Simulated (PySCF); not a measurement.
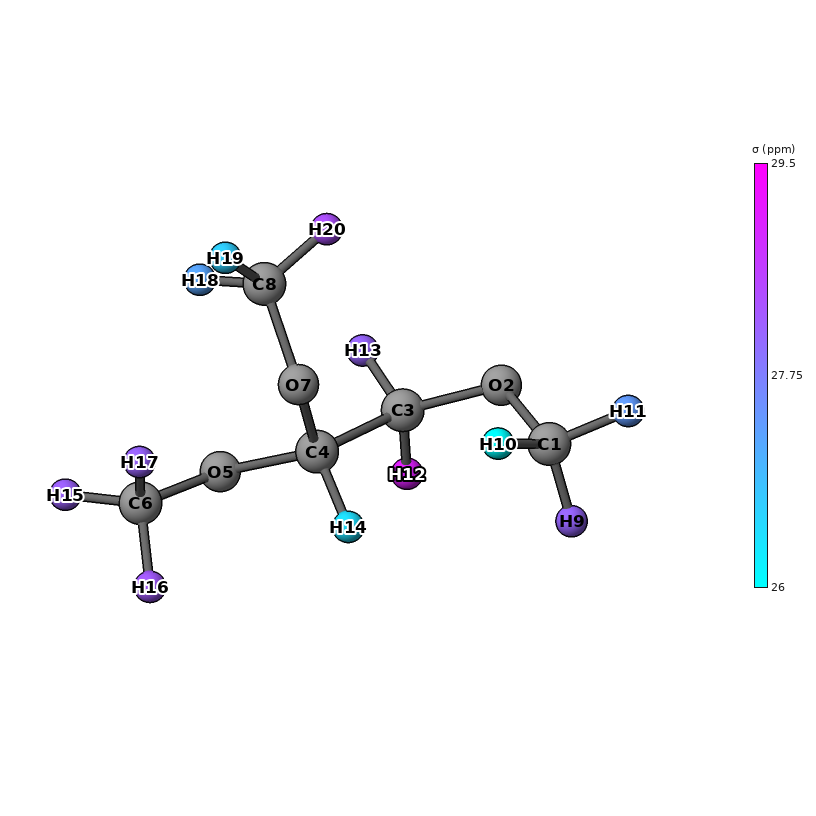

Atoms are coloured by their isotropic NMR shieldings (H only, the others grey). Geometry: a frame of a GFN2-xTB molecular-dynamics simulation, not a minimum. Method: GIAO PBE0/pcSseg-1 NMR shielding, non-relativistic, gas phase (PySCF 2.14.0).

Which H atom is the most shielded (lowest chemical shift)?

Answer. H12 (29.05 ppm).

Which H atom is the least shielded (highest chemical shift)?

Answer. H10 (26.01 ppm).

How wide is the range of H shifts?

Answer. 3.04 ppm.

Give the isotropic NMR shieldings of the H atoms atom by atom.

```csv
atom,σ (ppm)
H9,28.09
H10,26.01
H11,27.37
H12,29.05
H13,28.10
H14,26.43
H15,28.16
H16,28.25
H17,28.12
H18,27.22
H19,26.66
H20,28.38
```

The PBE0/pcSseg-1 NMR shielding run behind this (20 atoms in its input) took 95 s of wall time on one thread (processor not recorded).
